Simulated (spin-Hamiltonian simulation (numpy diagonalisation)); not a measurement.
# V²⁺: resonance fields against angle

Each point is a computed resonance of V²⁺ at 9.5 GHz for one direction of the field in the zx plane; larger points absorb more strongly. Spin S = 3/2; g = 1.9632; D = 720 MHz; E = 46.9 MHz. Nuclei are left out.

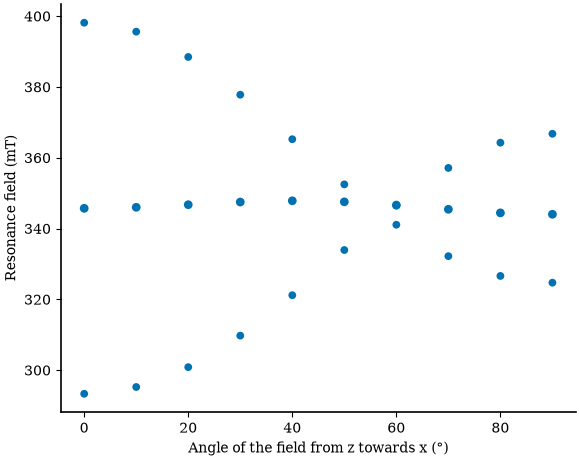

A spin of 3/2 has three allowed transitions in a strong field. With the field along z the lines run from 293.3 to 398.1 mT.
